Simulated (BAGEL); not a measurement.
# One shape, several levels: triplet C3H4FN

Wanted: a comparison of 5 runs (UHF/STO-3G, ROHF/6-31G*, UHF/6-31G*, ROHF/def2-SVP, UHF/def2-SVP) of triplet C3H4FN. 

The calculation is run with BAGEL 1.2.2.

### 1 The molecule

The species is C3H4FN (9 atoms), meant as a triplet with charge 0. As SMILES of the parent species, `N=C/C=C/F`. The shape is that of a GFN2-xTB optimisation. This is one conformer, not always the lowest. That shape belongs to the parent species and isn't relaxed for this state.

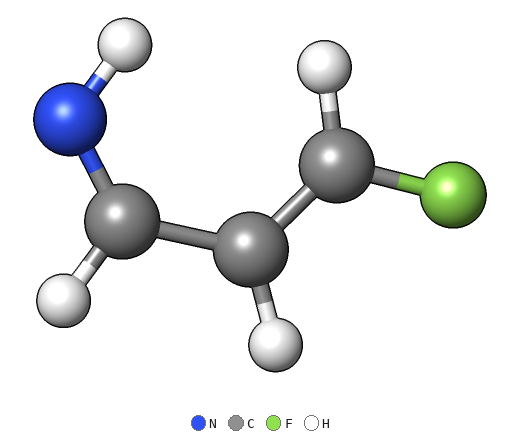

The structure, seen from a chosen angle (nitrogen blue, carbon grey, fluorine green, hydrogen white).

### 2 A single-point energy at UHF/STO-3G (density fitting with qzvpp-jkfit) (run 1)

calc.json reads:

```json
{ "bagel": [

{
  "title": "molecule",
  "basis": "sto-3g",
  "df_basis": "qzvpp-jkfit",
  "angstrom": true,
  "geometry": [
    { "atom": "N", "xyz": [       0.832070,       1.271940,      -1.110820 ] },
    { "atom": "C", "xyz": [       0.999220,       0.119140,      -0.634830 ] },
    { "atom": "C", "xyz": [       0.135650,      -0.654420,       0.257200 ] },
    { "atom": "C", "xyz": [      -1.039780,      -0.226390,       0.701810 ] },
    { "atom": "F", "xyz": [      -1.797530,      -0.965290,       1.515470 ] },
    { "atom": "H", "xyz": [      -0.029000,       1.742420,      -0.838500 ] },
    { "atom": "H", "xyz": [       1.919450,      -0.380220,      -0.925430 ] },
    { "atom": "H", "xyz": [       0.489050,      -1.628780,       0.561490 ] },
    { "atom": "H", "xyz": [      -1.509120,       0.721600,       0.473610 ] }
  ]
},

{
  "title": "uhf",
  "nopen": 2
},

{
  "title": "print",
  "file": "orbitals.molden",
  "orbitals": true
}

]}
```

On the command line:

```
$ BAGEL_NUM_THREADS=1 BAGEL calc.json > calc.out
```

The program printed:

```text
* using 1 threads per process

  ===============================================================
  ===============================================================

  *** Geometry ***

  { "atom" : "N", "xyz" : [      1.572384,      2.403618,     -2.099146 ] },
  { "atom" : "C", "xyz" : [      1.888252,      0.225142,     -1.199655 ] },
  { "atom" : "C", "xyz" : [      0.256341,     -1.236675,      0.486038 ] },
  { "atom" : "C", "xyz" : [     -1.964899,     -0.427815,      1.326229 ] },
  { "atom" : "F", "xyz" : [     -3.396839,     -1.824134,      2.863823 ] },
  { "atom" : "H", "xyz" : [     -0.054802,      3.292697,     -1.584535 ] },
  { "atom" : "H", "xyz" : [      3.627235,     -0.718512,     -1.748809 ] },
  { "atom" : "H", "xyz" : [      0.924171,     -3.077948,      1.061062 ] },
  { "atom" : "H", "xyz" : [     -2.851823,      1.363626,      0.894993 ] },

  Number of auxiliary basis functions:      451

  Since a DF basis is specified, we compute 2- and 3-index integrals:
    o Being stored without compression. Storage requirement is 0.003 GB

  Number of basis functions:       29
  Number of electrons      :       38

    * METHOD: MOLECULE                             1.50

  *** Open-shell HF ***

  === Nuclear Repulsion ===
   154.5846273322

      * DIIS with orbital gradients will be used.

  === UHF iteration (sto-3g) ===
      0       -265.92149117          0.04112154           0.32
      1       -266.03389873          0.02654618           0.23
      2       -266.08020337          0.01410120           0.21
      3       -266.10209499          0.00340526           0.26
      4       -266.11251741          0.00211034           0.16
      5       -266.11969915          0.00133376           0.17
      6       -266.12324781          0.00055609           0.17
      7       -266.12383668          0.00011026           0.34
      8       -266.12385228          0.00003667           0.24
      9       -266.12385581          0.00001854           0.18
     10       -266.12385653          0.00000807           0.14
     11       -266.12385674          0.00000388           0.17
     12       -266.12385675          0.00000264           0.16
     13       -266.12385676          0.00000160           0.14
     14       -266.12385677          0.00000063           0.16
     15       -266.12385677          0.00000017           0.19
     16       -266.12385677          0.00000011           0.23
     17       -266.12385677          0.00000007           0.29
     18       -266.12385677          0.00000004           0.16
     19       -266.12385677          0.00000001           0.26
     20       -266.12385677          0.00000001           0.28
    * SCF iteration converged.

    * S^2 (UHF) is 2.2448

    * Permanent dipole moment:
           (    0.292327,     0.232324,    -0.287231) a.u.

    * METHOD: UHF                                  5.02

    * METHOD: PRINT                                0.01

  ===============================================================
```

It took 7.9 s on 1 thread of Intel Xeon at 2.50GHz (Skylake/Cascade Lake), shared host.

### 3 The energy at ROHF/6-31G(d) (density fitting with qzvpp-jkfit, spherical functions) (run 2)

job.json reads:

```json
{ "bagel": [

{
  "title": "molecule",
  "basis": "6-31gs.json",
  "df_basis": "qzvpp-jkfit",
  "angstrom": true,
  "geometry": [
    { "atom": "N", "xyz": [       0.832070,       1.271940,      -1.110820 ] },
    { "atom": "C", "xyz": [       0.999220,       0.119140,      -0.634830 ] },
    { "atom": "C", "xyz": [       0.135650,      -0.654420,       0.257200 ] },
    { "atom": "C", "xyz": [      -1.039780,      -0.226390,       0.701810 ] },
    { "atom": "F", "xyz": [      -1.797530,      -0.965290,       1.515470 ] },
    { "atom": "H", "xyz": [      -0.029000,       1.742420,      -0.838500 ] },
    { "atom": "H", "xyz": [       1.919450,      -0.380220,      -0.925430 ] },
    { "atom": "H", "xyz": [       0.489050,      -1.628780,       0.561490 ] },
    { "atom": "H", "xyz": [      -1.509120,       0.721600,       0.473610 ] }
  ]
},

{
  "title": "rohf",
  "nopen": 2
},

{
  "title": "print",
  "file": "orbitals.molden",
  "orbitals": true
}

]}
```

The basis set 6-31G* is read from a file made from the Basis Set Exchange's data (not shown).

On the command line:

```
$ BAGEL_NUM_THREADS=1 BAGEL job.json > job.out
```

The program printed:

```text
* using 1 threads per process

  ===============================================================
  ===============================================================

  *** Geometry ***

  { "atom" : "N", "xyz" : [      1.572384,      2.403618,     -2.099146 ] },
  { "atom" : "C", "xyz" : [      1.888252,      0.225142,     -1.199655 ] },
  { "atom" : "C", "xyz" : [      0.256341,     -1.236675,      0.486038 ] },
  { "atom" : "C", "xyz" : [     -1.964899,     -0.427815,      1.326229 ] },
  { "atom" : "F", "xyz" : [     -3.396839,     -1.824134,      2.863823 ] },
  { "atom" : "H", "xyz" : [     -0.054802,      3.292697,     -1.584535 ] },
  { "atom" : "H", "xyz" : [      3.627235,     -0.718512,     -1.748809 ] },
  { "atom" : "H", "xyz" : [      0.924171,     -3.077948,      1.061062 ] },
  { "atom" : "H", "xyz" : [     -2.851823,      1.363626,      0.894993 ] },

  Number of auxiliary basis functions:      451

  Since a DF basis is specified, we compute 2- and 3-index integrals:
    o Being stored without compression. Storage requirement is 0.022 GB

  Number of basis functions:       78
  Number of electrons      :       38

    * METHOD: MOLECULE                             1.52

  *** Open-shell HF ***

  === Nuclear Repulsion ===
   154.5846273322

      * DIIS with orbital gradients will be used.

  === ROHF iteration (6-31gs.json) ===
      0       -269.36323945          0.04473344           0.61
      1       -269.48683499          0.03576095           0.48
      2       -269.53980423          0.02795120           0.67
      3       -269.63134014          0.00240920           0.68
      4       -269.63343485          0.00112989           0.51
      5       -269.63387744          0.00060343           0.59
      6       -269.63405732          0.00026644           0.54
      7       -269.63406054          0.00021394           0.69
      8       -269.63412682          0.00019945           0.59
      9       -269.63412894          0.00020912           0.75
     10       -269.63379320          0.00018255           0.84
     11       -269.63371533          0.00011583           0.86
     12       -269.63356441          0.00006219           0.61
     13       -269.63376083          0.00003255           0.71
     14       -269.63375934          0.00001607           0.68
     15       -269.63378817          0.00000483           0.92
     16       -269.63379327          0.00000295           0.85
     17       -269.63379353          0.00000156           0.63
     18       -269.63379286          0.00000115           0.86
     19       -269.63379319          0.00000074           0.70
     20       -269.63379298          0.00000037           0.64
     21       -269.63379261          0.00000016           0.53
     22       -269.63379231          0.00000010           0.63
     23       -269.63379227          0.00000008           0.78
     24       -269.63379225          0.00000006           0.60
     25       -269.63379223          0.00000006           0.76
     26       -269.63379224          0.00000006           0.51
     27       -269.63379225          0.00000006           0.75
     28       -269.63379226          0.00000006           0.31
     29       -269.63379226          0.00000005           0.61
     30       -269.63379227          0.00000005           0.61
     31       -269.63379228          0.00000004           0.73
     32       -269.63379228          0.00000003           0.61
     33       -269.63379227          0.00000002           0.72
     34       -269.63379226          0.00000001           0.56
     35       -269.63379225          0.00000001           0.66
    * SCF iteration converged.

    * S^2 (ROHF) is 2.0000

    * Permanent dipole moment:
           (    0.330909,     0.281145,    -0.331233) a.u.

    * METHOD: ROHF                                24.78

    * METHOD: PRINT                                0.04

  ===============================================================
```

It took 28 s on 1 thread of Intel Xeon at 2.50GHz (Skylake/Cascade Lake), shared host.

Runs 3 to 4 aren't shown in full; the table further down has their settings and results.

### 4 A single-point energy at UHF/def2-SVP (density fitting with qzvpp-jkfit) (run 5)

job.json reads:

```json
{ "bagel" : [

{
  "title" : "molecule",
  "basis" : "svp",
  "df_basis" : "qzvpp-jkfit",
  "angstrom" : true,
  "geometry" : [
    { "atom" : "N", "xyz" : [       0.832070,       1.271940,      -1.110820 ] },
    { "atom" : "C", "xyz" : [       0.999220,       0.119140,      -0.634830 ] },
    { "atom" : "C", "xyz" : [       0.135650,      -0.654420,       0.257200 ] },
    { "atom" : "C", "xyz" : [      -1.039780,      -0.226390,       0.701810 ] },
    { "atom" : "F", "xyz" : [      -1.797530,      -0.965290,       1.515470 ] },
    { "atom" : "H", "xyz" : [      -0.029000,       1.742420,      -0.838500 ] },
    { "atom" : "H", "xyz" : [       1.919450,      -0.380220,      -0.925430 ] },
    { "atom" : "H", "xyz" : [       0.489050,      -1.628780,       0.561490 ] },
    { "atom" : "H", "xyz" : [      -1.509120,       0.721600,       0.473610 ] }
  ]
},

{ "title" : "uhf", "nopen" : 2 },

{ "title" : "print", "file" : "orbitals.molden", "orbitals" : true }

]}
```

On the command line:

```
$ BAGEL_NUM_THREADS=1 BAGEL job.json > job.out
```

The program printed:

```text
* using 1 threads per process

  ===============================================================
  ===============================================================

  *** Geometry ***

  { "atom" : "N", "xyz" : [      1.572384,      2.403618,     -2.099146 ] },
  { "atom" : "C", "xyz" : [      1.888252,      0.225142,     -1.199655 ] },
  { "atom" : "C", "xyz" : [      0.256341,     -1.236675,      0.486038 ] },
  { "atom" : "C", "xyz" : [     -1.964899,     -0.427815,      1.326229 ] },
  { "atom" : "F", "xyz" : [     -3.396839,     -1.824134,      2.863823 ] },
  { "atom" : "H", "xyz" : [     -0.054802,      3.292697,     -1.584535 ] },
  { "atom" : "H", "xyz" : [      3.627235,     -0.718512,     -1.748809 ] },
  { "atom" : "H", "xyz" : [      0.924171,     -3.077948,      1.061062 ] },
  { "atom" : "H", "xyz" : [     -2.851823,      1.363626,      0.894993 ] },

  Number of auxiliary basis functions:      451

  Since a DF basis is specified, we compute 2- and 3-index integrals:
    o Being stored without compression. Storage requirement is 0.029 GB

  Number of basis functions:       90
  Number of electrons      :       38

    * METHOD: MOLECULE                             1.31

  *** Open-shell HF ***

  === Nuclear Repulsion ===
   154.5846273322

      * DIIS with orbital gradients will be used.

  === UHF iteration (svp) ===
      0       -269.21642771          0.03336644           0.62
      1       -269.35356329          0.02437213           0.56
      2       -269.39780669          0.01691528           0.35
      3       -269.44188752          0.00211325           0.69
      4       -269.44713322          0.00116686           0.74
      5       -269.45031660          0.00080784           0.87
      6       -269.45291516          0.00046322           0.61
      7       -269.45374304          0.00035687           0.69
      8       -269.45436093          0.00019558           0.48
      9       -269.45451706          0.00009322           1.04
     10       -269.45452289          0.00003390           0.43
     11       -269.45453123          0.00002413           0.34
     12       -269.45453267          0.00000848           0.43
     13       -269.45453290          0.00000416           0.50
     14       -269.45453305          0.00000139           0.50
     15       -269.45453307          0.00000061           0.58
     16       -269.45453308          0.00000040           0.41
     17       -269.45453308          0.00000031           0.49
     18       -269.45453308          0.00000018           0.60
     19       -269.45453308          0.00000008           0.58
     20       -269.45453308          0.00000005           0.76
     21       -269.45453308          0.00000003           0.88
     22       -269.45453308          0.00000002           0.48
     23       -269.45453308          0.00000001           0.55
    * SCF iteration converged.

    * S^2 (UHF) is 2.1518

    * Permanent dipole moment:
           (    0.177438,     0.164759,    -0.185433) a.u.

    * METHOD: UHF                                 15.30

    * METHOD: PRINT                                0.09

  ===============================================================
```

It took 18 s on 1 thread of Intel Xeon at 2.50GHz (Skylake/Cascade Lake), shared host.

### 5 All runs side by side

| run | level | energy (Eh) | dipole moment (D) | ⟨S²⟩ | wall time |
| --- | --- | --- | --- | --- | --- |
| 1 | UHF/STO-3G (density fitting with qzvpp-jkfit) | -266.123857 | 1.20 | 2.245 | 7.9 s |
| 2 | ROHF/6-31G* (density fitting with qzvpp-jkfit, spherical functions) | -269.633792 | 1.39 | 2.000 | 28 s |
| 3 | UHF/6-31G* (density fitting with qzvpp-jkfit, spherical functions) | -269.657371 | 1.00 | 2.151 | 19 s |
| 4 | ROHF/def2-SVP (density fitting with qzvpp-jkfit) | -269.431066 | 1.14 | 2.000 | 28 s |
| 5 | UHF/def2-SVP (density fitting with qzvpp-jkfit) | -269.454533 | 0.78 | 2.152 | 18 s |

### 6 Results

| quantity | value |
| --- | --- |
| run 5: total energy | -269.45453 Eh |
| run 5: dipole moment | 0.78 D |
| run 5: ⟨S²⟩ | 2.152 |

In words: The dipole moment (its size) runs from 0.78 D (UHF/def2-SVP) to 1.39 D (ROHF/6-31G*). The two ends differ in method and basis. In run 1 the basis is minimal, so the values are rough. Spin contamination of the reference: run 1 ⟨S²⟩ = 2.24, run 5 ⟨S²⟩ = 2.15, run 3 ⟨S²⟩ = 2.15. All runs together took 1.7 min, the longest 28 s.
